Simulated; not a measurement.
Input file:

```
crystal:
  periodic: [false, false, false]
  atoms:
    - symbol: C
      position_ang: [-1.234529, -0.528452, -0.791278]
    - symbol: C
      position_ang: [-0.734126, 0.779292, -0.780421]
    - symbol: C
      position_ang: [0.399854, 1.174924, -0.060492]
    - symbol: F
      position_ang: [1.653654, -2.657996, 1.891593]
    - symbol: O
      position_ang: [-0.770263, -1.533131, -0.181328]
    - symbol: O
      position_ang: [1.135389, 0.452993, 0.670776]
    - symbol: Zn
      position_ang: [0.807564, -1.439747, 0.943936]
    - symbol: H
      position_ang: [-2.140039, -0.717038, -1.399843]
    - symbol: H
      position_ang: [-1.258649, 1.534243, -1.367045]
    - symbol: H
      position_ang: [0.696553, 2.239247, -0.131579]
basis:
  gaussian:
    orbitals: def2-SVPD
hamiltonian:
  xc: pbe0
output: {forces: true, orbitals: {seedname: orbitals}}
```

Launched as:

```sh
dft run input.yaml --threads 2 --pin off --max-ram 6090MiB --events-out events.jsonl --progress --plain --runs-dir runs
```

Geometry: PBE0-D4/def2-SVP.

These are results of isolated molecule in a Gaussian basis; Kohn-Sham density functional theory, functional PBE0, not measurements.

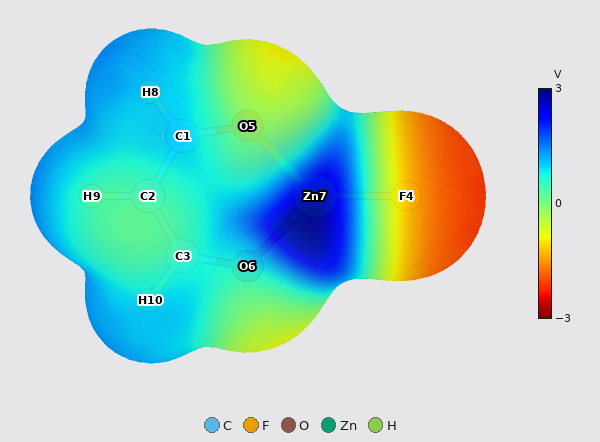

C₃H₃FO₂Zn (SMILES [F][Zn-]1[O]C=CC=[O+]1). The molecular electrostatic potential painted on the density surface at 0.002 e/bohr³, seen at a tilt; the colour scale runs from red (negative) to blue (positive).

Question: Where is the surface potential most negative and most positive?

Answer: The most negative region (about −2.1 V) lies over F4, the most positive (about +2.9 V) over Zn7.

Question: What dipole moment does the calculation give?

Answer: Its dipole moment is 5.41 D.

Timing: the run behind this (10 atoms in its input) took 8.7 s of wall time on 2 threads of Arm Neoverse V1. The host was shared, so the time is rough. The program was a development build.
